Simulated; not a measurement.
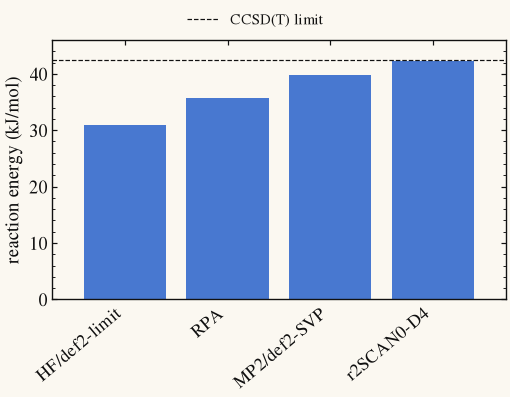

Electronic reaction energy of C₂H₆GeOS (C[O][Ge][S]C) [singlet] + BH₂O₂Br (OB(O)Br) → CH₄BBrO₂ (COB(O)Br) + CH₄GeOS (C[O][Ge][SH]) [singlet] (SMILES in brackets) at several levels (functionals in def2-TZVPP unless a basis is named), isolated molecules at PBE0-D4 triple-zeta geometries, minima by their frequencies, no zero-point or thermal terms. The line is frozen-core CCSD(T) at the basis limit (MP2 extrapolated from triple and quadruple zeta, plus CCSD(T) less MP2 in a smaller set). RPA holds a correlation term that converges slowly with the basis, so part of the distance to the limit is basis error. The distance of MP2/def2-SVP to the limit includes basis error.

> Which level comes closest to the line (CCSD(T) limit), and which misses most?

Closest r2SCAN0-D4 (42.4 kJ/mol), against 42.5 kJ/mol; farthest HF/def2-limit (31.0 kJ/mol).

> Give the values.

```
        level  kJ/mol  less CCSD(T) limit
HF/def2-limit    31.0               −11.6
          RPA    35.7                −6.8
 MP2/def2-SVP    39.8                −2.7
   r2SCAN0-D4    42.4                −0.2
CCSD(T) limit    42.5                 0.0
```

Known limits of this run: no scalar relativity up to krypton; outer-core shells are correlated without core-valence functions, which makes the correlated values less sure; one conformer of each flexible molecule.
